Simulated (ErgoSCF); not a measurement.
# One shape, several levels: AlHClO (SMILES [O][AlH][Cl])

Aim: a comparison of 6 runs (UHF/STO-3G, UHF/6-31G, UHF/def2-SVP, UBP86/3-21G, UB3LYP/6-31G*, UPBE0/def2-SVP) of AlHClO. 

The results are computed with ErgoSCF 3.8.

3 further runs of the same task are left out: 2 that didn't finish, 1 set aside as unsound or not needed.

**1. The structure to begin with**

AlHClO: 4 atoms, total charge 0, spin state doublet. As SMILES, `[O][AlH][Cl]`. Geometry: relaxed at PBE0-D4/def2-TZVP.

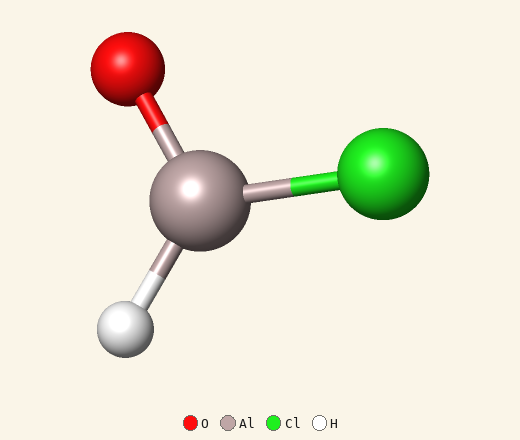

Viewed from a chosen angle; oxygen red, aluminium light grey, chlorine green, hydrogen white.

**2. The energy at UHF/STO-3G (run 1)**

File input.xyz:

```xyz
4
AlClHO
O      0.290600    -1.035900     1.350600
Al     0.118400     0.049000     0.015600
Cl    -1.573200    -0.210600    -1.168800
H      1.219700     1.137300    -0.217800
```

File ergo.in:

```
# AlClHO
set_nthreads("env")
molecule "input.xyz"
scf.use_diagonalization = 1
scf.max_number_of_iterations = 120
spin_polarization = 1
tmpdir = "."
scf.output_mulliken_pop = 1
basis = "STO-3G"
run "HF"
```

The basis set STO-3G is read from a file made from the Basis Set Exchange's data (not shown).

On the command line:

```sh
$ ergo ergo.in
```

The program printed:

```text
[...]
INSC SCF_general constructor, number of basis functions: 24
[...]
INSC Energy   1 =       -713.15927502280
[...]
INDE E_LUMO =          0.29939023212
[...]
INSC Energy  17 =       -768.11483309100  ( diff     -0.000000000000227 )
[...]
RESC CONVERGED after  17 iterations.
RESC FINAL ENERGY:       -768.11483309100
RESC FINAL <S2> =          0.75679862716
[...]
INSC SCF: dipole_moment_x [atomic units] =       0.85740379
INSC SCF: dipole_moment_y [atomic units] =       0.40893998
INSC SCF: dipole_moment_z [atomic units] =       0.29717229
[...]
```

It took 2.1 s on 1 thread of Arm Neoverse V2, shared host; peak memory 0.26 GiB.

**3. A single-point energy at UHF/6-31G (run 2)**

input.xyz is that of step 2.

File input.ego:

```
set_nthreads(1)
molecule "input.xyz"
scf.use_diagonalization = 1
scf.output_mulliken_pop = 1
basis = "6-31G"
tmpdir = "."
spin_polarization = 1
scf.max_number_of_iterations = 120
run "HF"
```

The basis set 6-31G is read from a file made from the Basis Set Exchange's data (not shown).

On the command line:

```sh
$ ergo input.ego
```

The program printed:

```text
[...]
INSC SCF_general constructor, number of basis functions: 37
[...]
INSC Energy   1 =       -539.53460533251
[...]
INDE E_LUMO =          0.04275251368
[...]
INSC Energy  23 =       -776.81683502439  ( diff     -0.000000000003524 )
[...]
RESC CONVERGED after  23 iterations.
RESC FINAL ENERGY:       -776.81683502439
RESC FINAL <S2> =          0.75575963457
[...]
INSC SCF: dipole_moment_x [atomic units] =       0.64081417
INSC SCF: dipole_moment_y [atomic units] =       0.68893542
INSC SCF: dipole_moment_z [atomic units] =      -0.19677024
[...]
```

Wall time 8.4 s (1 thread of Arm Neoverse V2, shared host); peak memory 0.26 GiB.

Runs 3 to 4 aren't shown in full; the table further down has their settings and results.

**4. A single-point energy at UB3LYP/6-31G(d) (spherical functions) (run 5)**

File mol.xyz:

```xyz
4

O      0.290600    -1.035900     1.350600
Al     0.118400     0.049000     0.015600
Cl    -1.573200    -0.210600    -1.168800
H      1.219700     1.137300    -0.217800
```

File input.ego:

```
set_nthreads("env")
scf.use_diagonalization = 1
XC.radint = 1e-11
XC.angint = 41
XC.sparse_mode = 0
scf.output_mulliken_pop = 1
scf.max_number_of_iterations = 120
spin_polarization = 1
basis = "6-31G*"
tmpdir = "."
molecule "mol.xyz"
run "B3LYP-G"
```

The basis set 6-31G* is read from a file made from the Basis Set Exchange's data (not shown).

On the command line:

```sh
$ ergo < input.ego
```

The program printed:

```text
[...]
INDF Weighted mixed functional:
[...]
INSC Energy   1 =       -433.86297333282
[...]
INDE E_LUMO =         -0.18495948973
[...]
INSC Energy  25 =       -778.47270236852  ( diff     -0.000000000029672 )
[...]
RESC CONVERGED after  25 iterations.
RESC FINAL ENERGY:       -778.47270236852
RESC FINAL <S2> =          0.75335806389
[...]
INSC SCF: dipole_moment_x [atomic units] =       0.33354844
INSC SCF: dipole_moment_y [atomic units] =       0.42941025
INSC SCF: dipole_moment_z [atomic units] =      -0.17982040
[...]
```

Run time: 28 s. Hardware: 1 thread of Arm Neoverse V2, shared host; peak memory 0.26 GiB.

**5. A single-point energy at UPBE0/def2-SVP (run 6)**

File run.inp:

```
set_nthreads("env")
scf.use_diagonalization = 1
scf.max_number_of_iterations = 120
scf.output_mulliken_pop = 1
XC.angint = 41
XC.sparse_mode = 0
basis = "def2-SVP"
spin_polarization = 1
tmpdir = "."
charge = 0
XC.radint = 1e-11
molecule_inline
O      0.54915441    -1.95756729     2.55226410
Al     0.22374357     0.09259658     0.02947973
Cl    -2.97291714    -0.39797632    -2.20871189
H      2.30489895     2.14918552    -0.41158235
EOF
run "PBE0"
```

The basis set def2-SVP is read from a file made from the Basis Set Exchange's data (not shown).

On the command line:

```sh
$ ergo < run.inp
```

The program printed:

```text
[...]
INDF Weighted mixed functional:
[...]
INSC Energy   1 =       -419.41957648255
[...]
INDE E_LUMO =         -0.16387856927
[...]
INSC Energy  26 =       -777.84782895399  ( diff     -0.000000000003183 )
[...]
RESC CONVERGED after  26 iterations.
RESC FINAL ENERGY:       -777.84782895399
RESC FINAL <S2> =          0.75334789110
[...]
INSC SCF: dipole_moment_x [atomic units] =       0.26466724
INSC SCF: dipole_moment_y [atomic units] =       0.41699597
INSC SCF: dipole_moment_z [atomic units] =      -0.22603804
[...]
```

Wall time 25 s (1 thread of Arm Neoverse V2, shared host); peak memory 0.26 GiB.

**6. Overview of the runs**

```csv
run,level,integration grid,radint,energy (Eh),dipole moment (D),⟨S²⟩,wall time
1,UHF/STO-3G,–,–,-768.114833,2.53,0.757,2.1 s
2,UHF/6-31G,–,–,-776.816835,2.44,0.756,8.4 s
3,UHF/def2-SVP,–,–,-776.644494,1.56,0.756,17 s
4,UBP86/3-21G,Turbo,1e-11,-774.545550,1.65,0.753,4.8 s
5,UB3LYP/6-31G* (spherical functions),Turbo,1e-11,-778.472702,1.46,0.753,28 s
6,UPBE0/def2-SVP,Turbo,1e-11,-777.847829,1.38,0.753,25 s
```

**7. Outcome**

| quantity | value |
| --- | --- |
| run 6: total energy | -777.84783 Eh |
| run 6: dipole moment | 1.38 D |
| run 6: ⟨S²⟩ | 0.753 |

The dipole moment (its size) runs from 1.38 D (UPBE0/def2-SVP) to 2.53 D (UHF/STO-3G). The two ends differ in method and basis. Totals of different functionals can't be ranked against each other. In run 1 the basis is minimal, so the values are rough. All runs together took 86 s, the longest 28 s.
